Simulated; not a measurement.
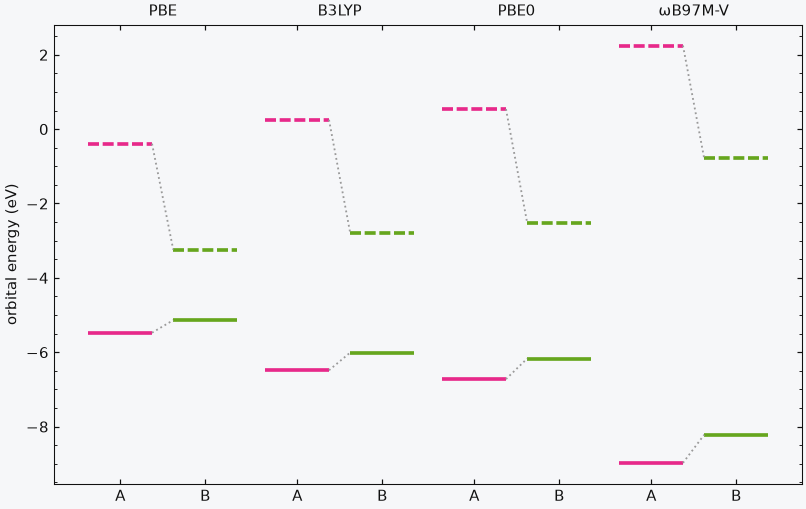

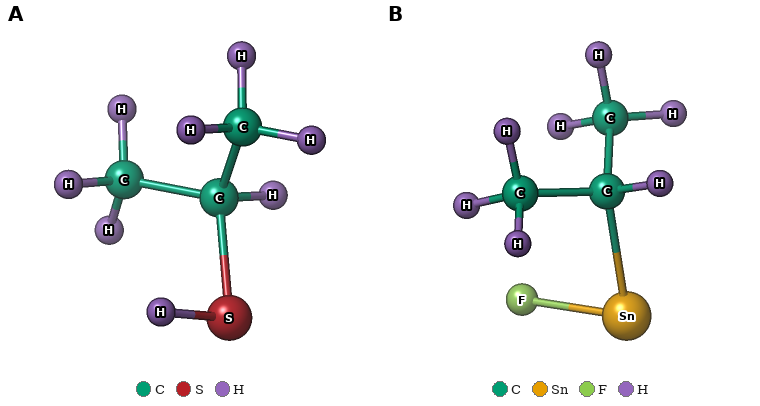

One change: A, C₃H₈S (SMILES CC(C)S), becomes B, C₃H₇FSn (SMILES C[CH](C)[Sn][F]). SH on C is replaced by SnF (bound through Sn). HOMO (solid) and LUMO (dashed) computed in def2-TZVPP at PBE0-D4/def2-TZVP geometries, both minima by their frequencies, gas phase. Empty levels above zero depend strongly on the basis.

### What does the change do to HOMO and LUMO?

PBE: the HOMO rises by 0.34 eV, the LUMO falls by 2.85 eV, and the separation goes from 5.08 to 1.90 eV. B3LYP: the HOMO rises by 0.48 eV, the LUMO falls by 3.05 eV, and the separation goes from 6.74 to 3.21 eV. PBE0: the HOMO rises by 0.55 eV, the LUMO falls by 3.06 eV, and the separation goes from 7.26 to 3.65 eV. ωB97M-V: the HOMO rises by 0.76 eV, the LUMO falls by 3.04 eV, and the separation goes from 11.22 to 7.43 eV.

### Do the functionals agree on the effect?

They agree on the direction for both levels; the HOMO shift lies between 0.34 and 0.76 eV and the LUMO shift between −3.06 and −2.85 eV, while the separations themselves differ by up to 6.1 eV between functionals.

Note: core potentials past krypton; spin-orbit coupling is left out, and with Sn it can shift these values; one conformer of each flexible molecule.
